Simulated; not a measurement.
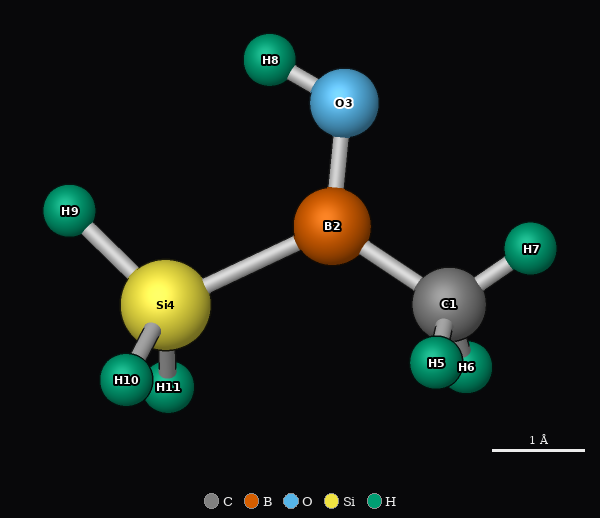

Figure 1. The structure (ball-and-stick view, seen at a tilt; atoms are numbered from 1 in the order of the input). Bond lengths as drawn: B–C 1.56 Å, B–O 1.36 Å, B–Si 2.04 Å, C–H 1.09 to 1.10 Å, H–O 0.96 Å and H–Si 1.49 Å.

**What a change does: single-point calculation on CH7BOSi**

System: CH7BOSi.
Method of run A: RKS r2SCAN-D4/def2-TZVPP.

The geometry comes from this level: PBE0-D4/def2-TZVP. Text and figures count atoms from 1; the logs count them from 0 in places.

**Input file, run A**
```yaml
crystal:
  periodic: [false, false, false]
  atoms:
    - {symbol: C, position_ang: [-1.269650, 1.015569, 0.267924]}
    - {symbol: B, position_ang: [-0.263086, -0.166181, 0.454359]}
    - {symbol: O, position_ang: [-0.447803, -0.991239, 1.518119]}
    - {symbol: Si, position_ang: [1.286012, -0.483426, -0.841485]}
    - {symbol: H, position_ang: [-0.739503, 1.974683, 0.265081]}
    - {symbol: H, position_ang: [-1.760924, 0.951813, -0.709553]}
    - {symbol: H, position_ang: [-2.037767, 1.043039, 1.044476]}
    - {symbol: H, position_ang: [0.199811, -1.697740, 1.582393]}
    - {symbol: H, position_ang: [2.093437, -1.677381, -0.444656]}
    - {symbol: H, position_ang: [2.207998, 0.687303, -0.885100]}
    - {symbol: H, position_ang: [0.797077, -0.713540, -2.230859]}
basis:
  gaussian: {orbitals: def2-TZVPP}
hamiltonian: {xc: r2scan, dispersion: d4}
output: {forces: true, orbitals: {seedname: orbitals}}
```

Launched with:
```bash
dft run in.yaml --threads 2 --pin off --events-out ev --progress --plain --max-ram 4352MiB
```

Hardware: 2 threads of Intel Xeon @ 2.50GHz, 15 GiB of memory available, shared host.

**Output (run A)**
```
Functional definition: r2SCAN
  parameter k0 = 0.174
  parameter k1 = 0.065
  parameter a1 = 4.9479
  exchange = r2scan_x(k0 = k0, k1 = k1, a1 = a1)
  correlation = r2scan_c
1201 factors; their error is unknown
mean field evaluation 1: about -11741.9651 eV, gradient 7.2e1 eV
mean field evaluation 2: about -11725.9153 eV, gradient 1.1e2 eV
mean field evaluation 4: about -11752.0715 eV, gradient 6.9e0 eV
mean field evaluation 8: about -11752.1842 eV, gradient 1.5e-1 eV
mean field evaluation 16: about -11752.1543 eV, gradient 4.3e-4 eV
mean field -11752.15428304 eV, -431.8837040054 hartree, gradient 5.0e-5 eV, S^2 0.000000; 0 other end points of the search recorded, 0 dependent functions left out
the calculation of the forces begins
reference -11752.15429692 eV, -431.8837045155 hartree; 20, 20 occupied and 213, 213 virtual orbitals, 1201 factors
Total energy: -11752.20112345 eV, -431.8854253589 hartree
Atom 0 at    -1.269650     1.015569     0.267924 Å, force    -0.006817    -0.004269     0.013310 eV/Å
Atom 1 at    -0.263086    -0.166181     0.454359 Å, force     0.051535     0.123520    -0.189748 eV/Å
Atom 2 at    -0.447803    -0.991239     1.518119 Å, force    -0.065611    -0.109464     0.188024 eV/Å
Atom 3 at     1.286012    -0.483426    -0.841485 Å, force     0.012630    -0.010014     0.000294 eV/Å
Atom 4 at    -0.739503     1.974683     0.265081 Å, force    -0.023242    -0.011599    -0.010705 eV/Å
Atom 5 at    -1.760924     0.951813    -0.709553 Å, force     0.007796     0.018938     0.019212 eV/Å
Atom 6 at    -2.037767     1.043039     1.044476 Å, force     0.005451     0.007537    -0.013854 eV/Å
Atom 7 at     0.199811    -1.697740     1.582393 Å, force     0.021074    -0.023543     0.000423 eV/Å
Atom 8 at     2.093437    -1.677381    -0.444656 Å, force    -0.008441     0.019724    -0.011533 eV/Å
Atom 9 at     2.207998     0.687303    -0.885100 Å, force    -0.009415    -0.017762    -0.009828 eV/Å
Atom 10 at     0.797077    -0.713540    -2.230859 Å, force     0.015039     0.006931     0.014405 eV/Å
Dipole moment:     0.019914    -0.081458     0.065208 e Å
```

For run B the input was changed thus:
```diff
-hamiltonian: {xc: r2scan, dispersion: d4}
+hamiltonian: {xc: pbe, dispersion: d4}
```

Predict how the results change.

The total energies belong to different models, so their difference says nothing on which is more stable or more accurate. The largest force goes from 0.232 to 0.540 eV/Å. The HOMO goes from −6.65 to −6.41 eV. The LUMO goes from −1.39 to −1.67 eV. The dipole moment goes from 0.51 to 0.54 D. On the same kind of shared host run B took about 0.62 times as long.

**Output (run B)**
```
Functional definition: PBE
  parameter kappa = 0.804
  parameter beta = 0.06672455060314922
  exchange = pbe_x(kappa = kappa, mu = beta*pi^2/3)
  correlation = pbe_c(beta = beta)
1201 factors; their error is unknown
mean field evaluation 1: about -11733.4622 eV, gradient 7.8e1 eV
mean field evaluation 2: about -11701.8303 eV, gradient 1.4e2 eV
mean field evaluation 4: about -11745.6103 eV, gradient 1.2e1 eV
mean field evaluation 8: about -11745.9298 eV, gradient 2.1e-1 eV
mean field evaluation 16: about -11745.9011 eV, gradient 5.3e-4 eV
mean field -11745.90107860 eV, -431.6539029807 hartree, gradient 7.0e-6 eV, S^2 0.000000; 0 other end points of the search recorded, 0 dependent functions left out
the calculation of the forces begins
reference -11745.90112538 eV, -431.6539046998 hartree; 20, 20 occupied and 213, 213 virtual orbitals, 1201 factors
Total energy: -11746.08864590 eV, -431.6607959519 hartree
Atom 0 at    -1.269650     1.015569     0.267924 Å, force     0.062760    -0.089056     0.029237 eV/Å
Atom 1 at    -0.263086    -0.166181     0.454359 Å, force     0.116076     0.196211    -0.333884 eV/Å
Atom 2 at    -0.447803    -0.991239     1.518119 Å, force    -0.394288     0.049809     0.365328 eV/Å
Atom 3 at     1.286012    -0.483426    -0.841485 Å, force    -0.098533     0.012569     0.093184 eV/Å
Atom 4 at    -0.739503     1.974683     0.265081 Å, force     0.087620     0.185879    -0.010313 eV/Å
Atom 5 at    -1.760924     0.951813    -0.709553 Å, force    -0.093483     0.003961    -0.182884 eV/Å
Atom 6 at    -2.037767     1.043039     1.044476 Å, force    -0.158575     0.016297     0.148908 eV/Å
Atom 7 at     0.199811    -1.697740     1.582393 Å, force     0.325839    -0.350283     0.024615 eV/Å
Atom 8 at     2.093437    -1.677381    -0.444656 Å, force     0.088493    -0.118744     0.031032 eV/Å
Atom 9 at     2.207998     0.687303    -0.885100 Å, force     0.101756     0.115698    -0.016539 eV/Å
Atom 10 at     0.797077    -0.713540    -2.230859 Å, force    -0.037665    -0.022342    -0.148684 eV/Å
Dipole moment:     0.013906    -0.083987     0.074196 e Å
```

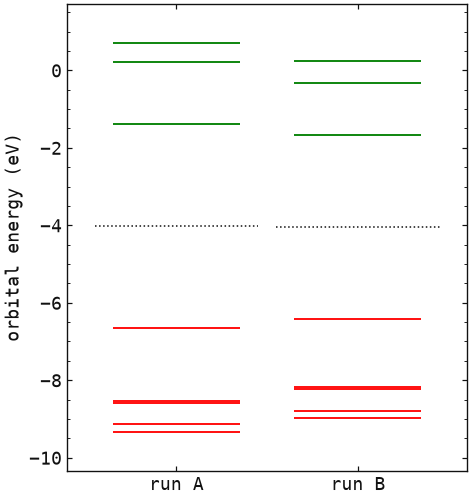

Figure 2. The five highest filled and three lowest empty orbital energies of the two runs; the dotted lines part filled from empty levels. The HOMO–LUMO gap is 5.26 eV in run A and 4.75 eV in run B.

**The two runs side by side**

```tsv
quantity	run A	run B
outcome	converged	converged
total energy (hartree)	−431.885425	−431.660796
HOMO (eV)	−6.65	−6.41
LUMO (eV)	−1.39	−1.67
dipole moment (D)	0.51	0.54
largest force (eV/Å)	0.232	0.540
basis functions	233	233
wall time (shared host)	6 s	3.7 s
```
